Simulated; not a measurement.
# Two runs on Cd₂ScSi₄P₈

System: Cd₂ScSi₄P₈ (defect cell, 15 atoms in the cell, total charge +1).
Method of the first run: DFT, PBEsol, plane waves, PAW, no spin polarisation.

Text and figures count atoms from 1; the logs count them from 0 in places.

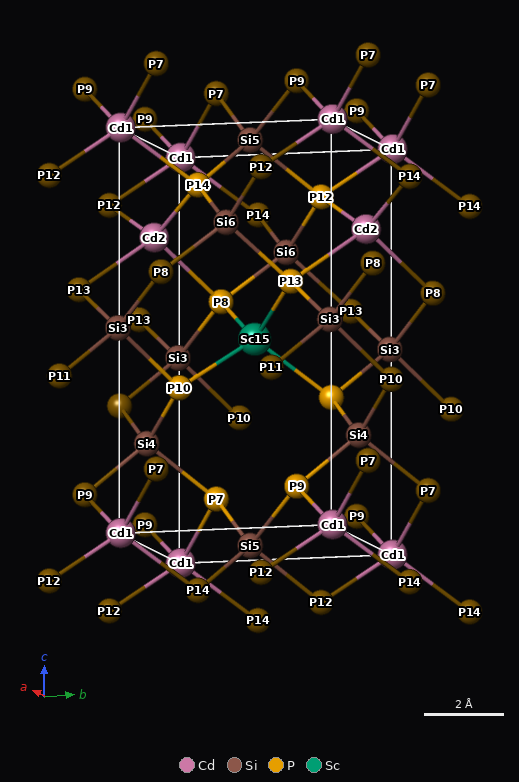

The input geometry (ball-and-stick view of the cell of the calculation, seen at an oblique angle; neighbours outside the cell are drawn fainter; atoms are numbered from 1 in the order of the input).

## Input, the first run
```yaml
crystal:
  lattice:
    - [5.644728, -0.000031, -0.000014]
    - [-0.000031, 5.644728, -0.000014]
    - [-0.000025, -0.000025, 10.500629]
  atoms:
    - { symbol: Cd, position: [0.999878, 0.006906, 0.000302] }
    - { symbol: Cd, position: [0.501855, 0.024423, 0.765467] }
    - { symbol: Si, position: [0.999290, 0.993958, 0.506386] }
    - { symbol: Si, position: [0.524747, 0.995313, 0.256099] }
    - { symbol: Si, position: [0.479318, 0.470867, 0.998174] }
    - { symbol: Si, position: [0.007601, 0.507028, 0.755515] }
    - { symbol: P, position: [0.290437, 0.257506, 0.131563] }
    - { symbol: P, position: [0.194143, 0.252476, 0.625297] }
    - { symbol: P, position: [0.701704, 0.753381, 0.122063] }
    - { symbol: P, position: [0.730749, 0.207402, 0.374337] }
    - { symbol: P, position: [0.265591, 0.793414, 0.372631] }
    - { symbol: P, position: [0.224392, 0.733326, 0.871483] }
    - { symbol: P, position: [0.780924, 0.747623, 0.621859] }
    - { symbol: P, position: [0.741096, 0.297520, 0.871857] }
    - { symbol: Sc, position: [0.486713, 0.493962, 0.506038] }
kpoints:
  mp_grid: { grid: [2, 2, 2], shift: [0.5, 0.5, 0.5] }
basis: { ecutrho_ratio: 8 }
hamiltonian:
  xc: pbesol
total_charge: 1
scf:
  occupations: { method: fermi_dirac, width: 0.01 }
  max_iter: 100
output:
  forces: true
  eigenvalues: true
  stress: true
```

Launched with:
```bash
dft run in.yaml --threads 8 --pin off --max-ram 13300MiB --runs-dir r --events-out ev --progress --plain
```

Hardware: 8 threads of Arm Neoverse-N1, 14 GiB of memory available, shared host.

## Output, shortened to warnings, some set-up lines, iterations and results (the first run)
```
Basis set: ecut = 420 eV, 6543 PW (Γ), exchange–correlation on 108×108×200 points (8 copies of the dense FFT grid, shifted against one another)
Symmetry: 1 space group operations
k-points: 4 of 8 (time reversal used)
Initial density: superposition of atomic densities (neutral atoms scaled as one to the charged cell's electrons: chi_scale 0, normalization atom), corrected by the library's trained network
[...]
SCF iter   1: F=—  HF=-26895.078911 eV  |F-HF|=—  |Δ(HF+E_count)|=         —  Δρ=3.06e-2  dr2=1.12e1  ethr=1.77e-3  ⟨swp⟩=8.2  Hψ=1381  notcnv=0  defer=15
SCF iter   2: F=—  HF=-26893.170223 eV  |F-HF|=—  |Δ(HF+E_count)|=    1.91e0  Δρ=9.32e-3  dr2=1.58e0  ethr=1.77e-3  ⟨swp⟩=3.5  Hψ=587  notcnv=0  defer=28
SCF iter   3: F=—  HF=-26892.900572 eV  |F-HF|=—  |Δ(HF+E_count)|=   2.70e-1  Δρ=3.72e-3  dr2=1.45e-1  ethr=1.49e-3  ⟨swp⟩=3.0  Hψ=330  notcnv=0  defer=28
SCF iter   4: F=—  HF=-26892.875480 eV  |F-HF|=—  |Δ(HF+E_count)|=   2.51e-2  Δρ=1.40e-3  dr2=7.95e-3  ethr=1.37e-4  ⟨swp⟩=4.0  Hψ=450  notcnv=0  defer=27
SCF iter   5: F=—  HF=-26892.874565 eV  |F-HF|=—  |Δ(HF+E_count)|=   9.15e-4  Δρ=1.02e-3  dr2=1.73e-2  ethr=7.50e-6  ⟨swp⟩=3.0  Hψ=438  notcnv=0  defer=3
SCF iter   6: F=—  HF=-26892.874103 eV  |F-HF|=—  |Δ(HF+E_count)|=   4.62e-4  Δρ=2.27e-4  dr2=3.76e-4  ethr=7.50e-6  ⟨swp⟩=1.0  Hψ=245  notcnv=0  defer=3
SCF iter   7: F=—  HF=-26892.874119 eV  |F-HF|=—  |Δ(HF+E_count)|=   1.63e-5  Δρ=1.21e-4  dr2=2.01e-4  ethr=3.55e-7  ⟨swp⟩=2.0  Hψ=382  notcnv=0  defer=3
SCF iter   8: F=—  HF=-26892.874109 eV  |F-HF|=—  |Δ(HF+E_count)|=   1.08e-5  Δρ=3.25e-5  dr2=9.38e-6  ethr=1.90e-7  ⟨swp⟩=1.0  Hψ=245  notcnv=0  defer=3
SCF iter   9: F=—  HF=-26892.874107 eV  |F-HF|=—  |Δ(HF+E_count)|=   2.11e-6  Δρ=7.34e-6  dr2=2.71e-7  ethr=8.85e-9  ⟨swp⟩=2.0  Hψ=363  notcnv=0  defer=3
SCF iter  10: F=-26892.874107 eV  HF=-26892.874107 eV  |F-HF|=5.09e-10  |Δ(HF+E_count)|=   1.83e-7  Δρ=2.91e-6  dr2=3.87e-8  ethr=9.43e-11  ⟨swp⟩=12.5  Hψ=1171  notcnv=0
SCF 1 converged in 10 iterations: F = -26892.874107 eV  dr2 = 3.87e-8
SCF converged after 10 iterations
Free energy (F): -26892.874107 eV
Harris-Foulkes:  -26892.874107 eV  (|F-HF|=5.09e-10)
Internal energy: -26892.869076 eV  (E = F + TS)
E sigma→0 (E₀):  -26892.871592 eV
Entropy (-TS):   -0.005030 eV (-0.335 meV/atom)
Fermi energy:    6.062580 eV
--- Per-component energies (eV) ---
  E_band       = -1246.716745
  E_kinetic    = 1982.036646
  E_local      = -12131.332383  (includes V_loc(G=0)·N_el)
  E_nonlocal   = 527.274802
  E_hartree    = 5432.903090
  E_xc         = -1151.152634
  E_vxc        = -1230.622692  (∫ρ·V_xc dr)
  E_paw        = -15384.438373  (= ΣΔE_a)
  E_vpaw       = -1259.886906  (= ΣTr[D̂ρ^β])
  E_aug_tail   = 0.000002  (compensation charges beyond the density's cutoff)
  E_ewald      = -6169.468182
  E_core_change = 1.307956  (= ΣΔE_core)
  E_smearing   = -0.005030  (= −TS)
  E_closure    = 0.000000  (closes the sum)
  E_deformation_potential = 12.480240  (in the stress; not in F)
  Σ components = -26892.874107   (vs F -26892.874107, Δ=0.00e0)
--- Forces (eV/Å), atoms counted from 1 ---
  atom   1  Cd    -0.50685717     0.53293430     0.69598458
  atom   2  Cd    -0.59873077    -1.15556724    -1.26953543
  atom   3  Si    -0.32266949     0.03255611    -1.30991550
  atom   4  Si    -1.70216805    -0.48853098    -1.61882609
  atom   5  Si     0.43608048     2.37266805    -0.05349515
  atom   6  Si    -1.49290175    -0.07490765    -1.10110158
  atom   7  P     -0.49543698    -1.21276829     0.91008623
  atom   8  P      0.05444479    -0.17751409     0.63616650
  atom   9  P     -0.08833381    -0.40666449    -0.53507504
  atom  10  P      2.03826100     0.85209435     1.59147901
  atom  11  P     -1.01128344     0.05008549     0.47688901
  atom  12  P      1.84124232    -0.86112959     0.74101985
  atom  13  P      0.36527334     0.01043730     0.82850577
  atom  14  P      1.29371281     0.43374739     0.62254891
  atom  15  Sc     0.18938276     0.09254910    -0.61466454
  max |Σ_I F_I| component: 6.65e-5 eV/Å
--- Stress (GPa, compression-positive) ---
        1.746794       3.311302      -0.794681
        3.311302       1.434168       1.798376
       -0.794681       1.798376       1.210629
  P = ⅓ Tr σ = 1.4639 GPa (14.639 kbar)
```

The input of the second run differs as follows (lines with − go, lines with + come):
```diff
-basis: { ecutrho_ratio: 8 }
+  n_extra_bands: 4
```

Predict how the results change.

The energy doesn't change within 0.01 meV per atom. The SCF takes 11 iterations against 10.

## Output, shortened to warnings, some set-up lines, iterations and results (the second run)
```
Basis set: ecut = 420 eV, 6543 PW (Γ), exchange–correlation on 80×80×144 points (8 copies of the dense FFT grid, shifted against one another)
Symmetry: 1 space group operations
k-points: 4 of 8 (time reversal used)
Initial density: superposition of atomic densities (neutral atoms scaled as one to the charged cell's electrons: chi_scale 0, normalization atom), corrected by the library's trained network
[...]
SCF iter   1: F=—  HF=-26895.079956 eV  |F-HF|=—  |Δ(HF+E_count)|=         —  Δρ=3.06e-2  dr2=1.13e1  ethr=1.77e-3  ⟨swp⟩=10.0  Hψ=1274  notcnv=0
SCF iter   2: F=—  HF=-26893.117553 eV  |F-HF|=—  |Δ(HF+E_count)|=    1.96e0  Δρ=8.55e-3  dr2=1.23e0  ethr=1.77e-3  ⟨swp⟩=4.0  Hψ=532  notcnv=0
SCF iter   3: F=—  HF=-26892.905233 eV  |F-HF|=—  |Δ(HF+E_count)|=   2.12e-1  Δρ=3.70e-3  dr2=1.17e-1  ethr=1.16e-3  ⟨swp⟩=3.0  Hψ=303  notcnv=0
SCF iter   4: F=—  HF=-26892.876794 eV  |F-HF|=—  |Δ(HF+E_count)|=   2.84e-2  Δρ=1.79e-3  dr2=4.74e-2  ethr=1.11e-4  ⟨swp⟩=3.5  Hψ=485  notcnv=0
SCF iter   5: F=—  HF=-26892.874274 eV  |F-HF|=—  |Δ(HF+E_count)|=   2.52e-3  Δρ=7.72e-4  dr2=2.60e-3  ethr=4.48e-5  ⟨swp⟩=1.0  Hψ=228  notcnv=0
SCF iter   6: F=—  HF=-26892.874121 eV  |F-HF|=—  |Δ(HF+E_count)|=   1.53e-4  Δρ=3.91e-4  dr2=1.95e-3  ethr=2.45e-6  ⟨swp⟩=2.0  Hψ=388  notcnv=0
SCF iter   7: F=—  HF=-26892.874106 eV  |F-HF|=—  |Δ(HF+E_count)|=   1.54e-5  Δρ=1.15e-4  dr2=1.83e-4  ethr=1.84e-6  ⟨swp⟩=2.0  Hψ=240  notcnv=0
SCF iter   8: F=—  HF=-26892.874113 eV  |F-HF|=—  |Δ(HF+E_count)|=   6.78e-6  Δρ=2.53e-5  dr2=3.72e-6  ethr=1.72e-7  ⟨swp⟩=2.0  Hψ=278  notcnv=0
SCF iter   9: F=—  HF=-26892.874108 eV  |F-HF|=—  |Δ(HF+E_count)|=   4.81e-6  Δρ=1.02e-5  dr2=7.54e-7  ethr=3.51e-9  ⟨swp⟩=2.0  Hψ=406  notcnv=0
SCF iter  10: F=—  HF=-26892.874108 eV  |F-HF|=—  |Δ(HF+E_count)|=   1.66e-7  Δρ=4.17e-6  dr2=1.09e-7  ethr=7.11e-10  ⟨swp⟩=2.0  Hψ=405  notcnv=0
SCF iter  11: F=-26892.874108 eV  HF=-26892.874108 eV  |F-HF|=1.07e-8  |Δ(HF+E_count)|=   1.51e-8  Δρ=1.63e-6  dr2=1.66e-8  ethr=9.43e-11  ⟨swp⟩=6.2  Hψ=975  notcnv=0
SCF 1 converged in 11 iterations: F = -26892.874108 eV  dr2 = 1.66e-8
SCF converged after 11 iterations
Free energy (F): -26892.874108 eV
Harris-Foulkes:  -26892.874108 eV  (|F-HF|=1.07e-8)
Internal energy: -26892.869078 eV  (E = F + TS)
E sigma→0 (E₀):  -26892.871593 eV
Entropy (-TS):   -0.005031 eV (-0.335 meV/atom)
Fermi energy:    6.062583 eV
--- Per-component energies (eV) ---
  E_band       = -1246.721919
  E_kinetic    = 1982.036426
  E_local      = -12131.345331  (includes V_loc(G=0)·N_el)
  E_nonlocal   = 527.277379
  E_hartree    = 5432.915119
  E_xc         = -1151.152178
  E_vxc        = -1230.622096  (∫ρ·V_xc dr)
  E_paw        = -15384.440346  (= ΣΔE_a)
  E_vpaw       = -1259.888449  (= ΣTr[D̂ρ^β])
  E_aug_tail   = 0.000082  (compensation charges beyond the density's cutoff)
  E_ewald      = -6169.468182
  E_core_change = 1.307956  (= ΣΔE_core)
  E_smearing   = -0.005031  (= −TS)
  E_closure    = 0.000000  (closes the sum)
  E_deformation_potential = 12.480240  (in the stress; not in F)
  Σ components = -26892.874108   (vs F -26892.874108, Δ=0.00e0)
--- Forces (eV/Å), atoms counted from 1 ---
  atom   1  Cd    -0.50684719     0.53294619     0.69601114
  atom   2  Cd    -0.59873749    -1.15558420    -1.26954282
  atom   3  Si    -0.32263504     0.03254689    -1.30991055
  atom   4  Si    -1.70218941    -0.48854060    -1.61883247
  atom   5  Si     0.43606531     2.37266262    -0.05349047
  atom   6  Si    -1.49289570    -0.07490833    -1.10110635
  atom   7  P     -0.49543744    -1.21277433     0.91008469
  atom   8  P      0.05444317    -0.17751852     0.63615675
  atom   9  P     -0.08834333    -0.40668031    -0.53506468
  atom  10  P      2.03826227     0.85210018     1.59146210
  atom  11  P     -1.01128895     0.05010034     0.47689847
  atom  12  P      1.84125067    -0.86113806     0.74101089
  atom  13  P      0.36527122     0.01044471     0.82849529
  atom  14  P      1.29371016     0.43375976     0.62255079
  atom  15  Sc     0.18935164     0.09258540    -0.61469057
  max |Σ_I F_I| component: 3.22e-5 eV/Å
--- Stress (GPa, compression-positive) ---
        1.748460       3.311300      -0.794655
        3.311300       1.435919       1.798436
       -0.794655       1.798436       1.212288
  P = ⅓ Tr σ = 1.4656 GPa (14.656 kbar)
```

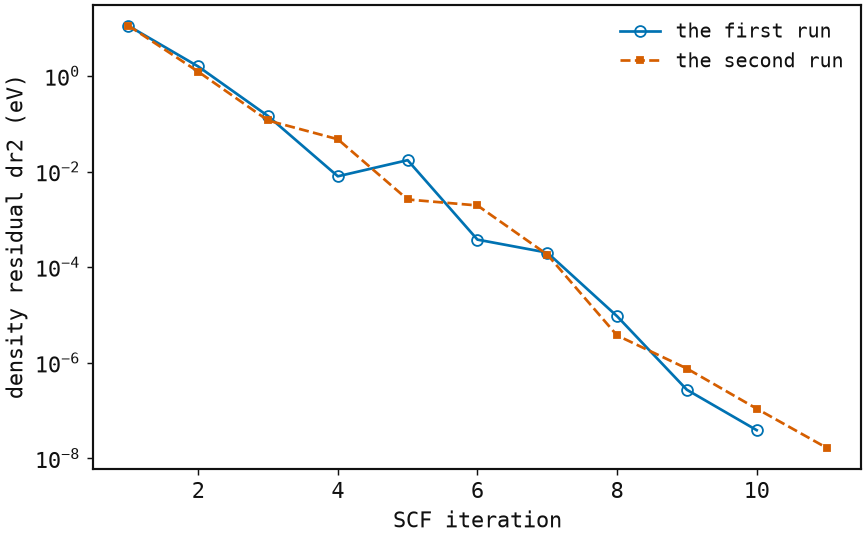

Convergence of the two runs: density residual dr2 against the SCF iteration. The first run takes 10 iterations in all, and the second run takes 11.

## The two runs side by side

```tsv
quantity	the first run	the second run
outcome	converged	converged
free energy per atom (eV)	−1792.8583	−1792.8583
largest force (eV/Å)	2.723	2.723
SCF iterations	10	11
irreducible k-points	4	4
plane waves at Γ	6543	6543
wall time (shared host)	3.8 s	3.4 s
```

For both runs: The k-point mesh is coarse for a cell of this size, so the results may not be converged.
